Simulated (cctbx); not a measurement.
# Structure factors of BaIrO₃: free atoms against the crystal

BaIrO₃ in the cubic space group Pm3̄m, with a = 4.069 Å. Static structure factors of the conventional cell, from a PBE density from GPAW (a 550 eV cutoff and 5 × 5 × 5 k-points), are set against those of free spherical atoms at the same places. The cell and the atoms were relaxed with PBE first. The right panel gives the relative changes of the structure factors for X-rays and for electrons, without the weakest reflections.

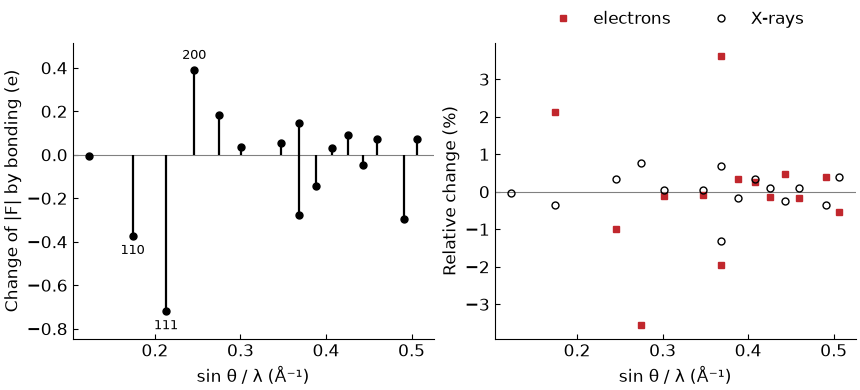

Among the reflections shown the largest change is on 111: |F| goes from 4.22 to 3.50 e, a change of −17.1 %. Electrons feel the nuclei and the electrons together, and at low angles the two nearly cancel, so the same change of density weighs more: for electrons the structure factor of 300 changes by 3.6 %, for X-rays by −1.3 %.

| reflection | d (Å) | free atoms (e) | crystal (e) | change (e) |
| --- | --- | --- | --- | --- |
| 100 | 4.069 | 28.42 | 28.41 | −0.006 |
| 110 | 2.877 | 107.46 | 107.09 | −0.374 |
| 111 | 2.349 | 4.22 | 3.50 | −0.720 |
| 200 | 2.034 | 117.89 | 118.28 | 0.389 |
| 210 | 1.820 | 23.89 | 24.07 | 0.182 |
| 211 | 1.661 | 92.14 | 92.17 | 0.037 |
| 220 | 1.438 | 101.25 | 101.30 | 0.053 |
| 221 | 1.356 | 21.26 | 21.41 | 0.148 |

The structure is taken as given: this run doesn't tell whether it is the form that the compound takes at room conditions.

Values given without a source come from calculations.

Measured cost of this study's runs, whether or not they are used above (BaIrO3), on shared hosts:

| program | run | level | atoms | k-mesh | cutoff | hardware | wall time |
| --- | --- | --- | --- | --- | --- | --- | --- |
| GPAW | SCF and density | PBE | 5 | 5×5×5 | 550 eV | 4 MPI ranks of AMD EPYC 9B14 (Zen 4) | 7.8 s |
| cctbx | structure factors | – | – | – | – | 1 thread of AMD EPYC 9B14 (Zen 4) | 0.27 s |

Each time is that of one step. Some steps read the files of earlier runs, which need not all be listed here.
